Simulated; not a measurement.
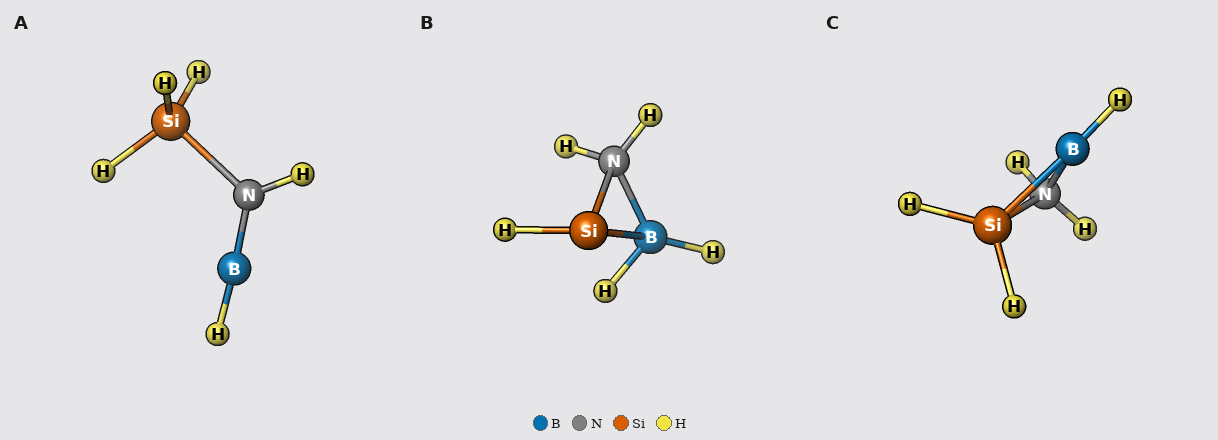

3 stationary structures of one formula. State: charge +1, singlet. Geometries: PBE0-D4/def2-TZVP. Electronic energies: r2SCAN-D4/def2-TZVPP, without zero-point energy. No frequency run is at hand to confirm each as a minimum. Each is one conformer, not always the lowest.

Which is lowest in energy, and by how much?

A is lowest (Cs); C lies 90.6 kJ/mol above it (Cs), B lies 111.2 kJ/mol above it (C1).

Cost: 3 timed runs behind this (r2SCAN-D4/def2-TZVPP; inputs of 8 atoms) needed 2.9 to 3.4 s of wall time each, on 2 threads of Arm Neoverse V2. The hosts were shared with other jobs. The program was a development build.
